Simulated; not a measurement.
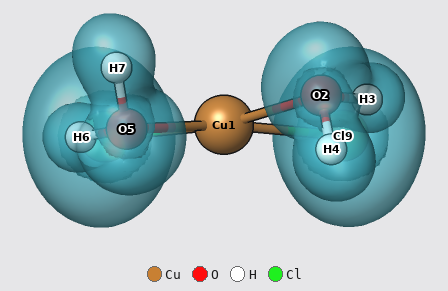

Figure 1: Cl2CuH4O2 (cis-Cu(H2O)2Cl2) (doublet). Isosurface of the ELF at 0.75 (cyan), seen from one side. Core shells and regions of very low density are left out.

Geometry: PBE-D4/def2-SVP; not at a stationary point (largest force 1.0 eV/Å).

Computed with UKS PBE0-D4/def2-TZVP.

```xyz
9

Cu   -0.3910   -0.4630    0.1695
O     1.5717   -0.3559   -0.5498
H     1.6249   -1.3476   -0.4174
H     2.1419    0.0133    0.1549
O    -0.4998    1.6256    0.0852
H    -1.4630    1.5394    0.3470
H    -0.5279    1.8982   -0.8545
Cl   -2.5625   -0.2921    0.6328
Cl    0.1056   -2.6179    0.4322
```

What do the ELF domains correspond to?

The ELF exceeds this value in two regions wrapped around Cl (the valence shell of each) and two joined regions spread over several atoms (H, O), in which their bonds and any lone pairs are merged.

Values along some short contacts:
Cu–O (2.09 Å): the ELF peaks at about 0.90 in the valence shell of O, 0.6 Å from its nucleus, and is about 0.15 at the midpoint. Cu–Cl (2.23 Å): the ELF peaks at about 0.80 in the valence shell of Cl, 0.9 Å from its nucleus, and is about 0.45 at the midpoint.

Cost: the PBE0-D4/def2-TZVP single point behind this (9 atoms in its input) needed 9.5 s of wall time on 4 threads of Arm Neoverse V1. Launch command: `dft run in.yaml --threads 4 --pin off --events-out ev --progress --plain --max-ram 4787MiB`. The host was shared, so the time is rough. The program was a development build.
